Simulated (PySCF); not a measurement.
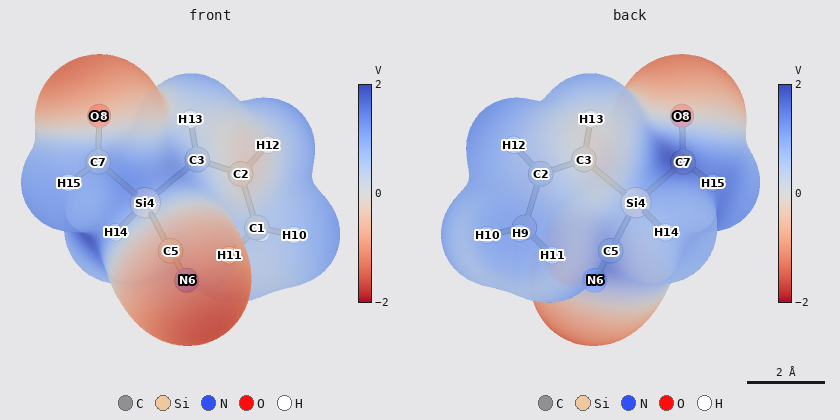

Figure 1: C5H7NOSi. The electrostatic potential painted on the density surface at 0.002 e/bohr³, seen from the front and from behind; the colour scale runs from red (negative) to blue (positive).

Geometry: GFN2-xTB.

These are results of PBE0/def2-SVPD, SCF density, gas phase (PySCF 2.14.0), not measurements.

Input file:

```
{"job": {"kind": "uv", "xc": "PBE0", "basis": "def2-SVPD", "nstates": 8, "ntriplets": 3}, "charge": 0, "multiplicity": 1}
C     -2.169984     0.711715    -0.309027
C     -1.330678     0.754679     0.917397
C     -0.133440     0.194653     1.067333
Si     0.812018    -0.797324    -0.208837
C      1.067944     0.168811    -1.792224
N      1.215773     0.769268    -2.756823
C      2.598261    -1.087364     0.447114
O      2.935582    -0.838004     1.574939
H     -3.121084     0.225707    -0.090438
H     -2.392509     1.725749    -0.640418
H     -1.675809     0.178543    -1.117202
H     -1.770911     1.304011     1.742894
H      0.366722     0.306657     2.022992
H      0.254170    -2.092112    -0.619083
H      3.339531    -1.517001    -0.260530
```

Launched as:

```sh
OMP_NUM_THREADS=1 python probes_run.py task.json out
```

Which sites attract a positive test charge, and which a negative one?

Answer. A positive charge is drawn to the negative regions and a negative charge to the positive ones. The most negative region (about −1.7 V, or −39 kcal/mol for a unit charge) lies over N6, the most positive (about +1.8 V, or +42 kcal/mol for a unit charge) over Si4. N6 is a likely acceptor of a hydrogen bond.

Cost: the TDDFT PBE0/def2-SVPD run behind this (15 atoms in its input) took 2.1 min of wall time on one thread of Intel Xeon at 2.5 GHz, with a peak memory of 0.85 GiB. The host was shared with other jobs.
